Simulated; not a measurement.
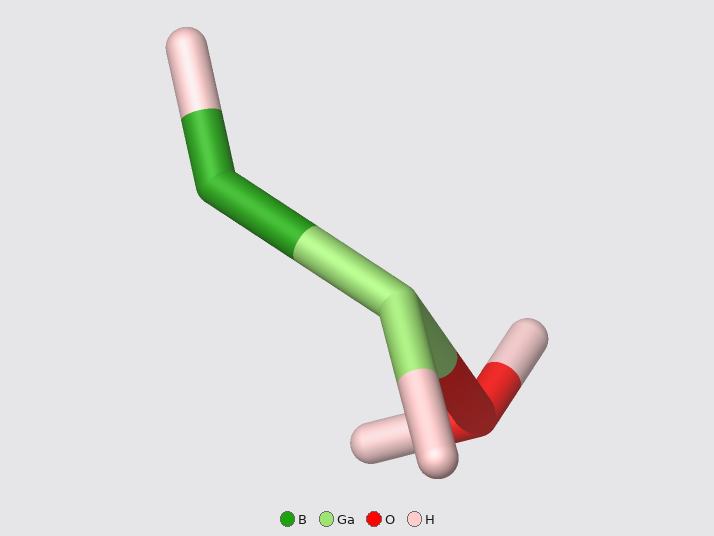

Computed geometry: PBE0-D4/def2-TZVP optimisation. No frequency run is at hand to confirm it as a minimum. Properties computed with RKS r2SCAN-D4/def2-TZVPP.

What does the calculation give?

The species is BGaH4O.
- dispersion correction: −2.4 kJ/mol

Time and hardware: the r2SCAN-D4/def2-TZVPP run behind this (7 atoms in its input) took 4.6 s (wall time) on 2 threads of Arm Neoverse V1. The host was shared, so the time is rough. The program was a development build.
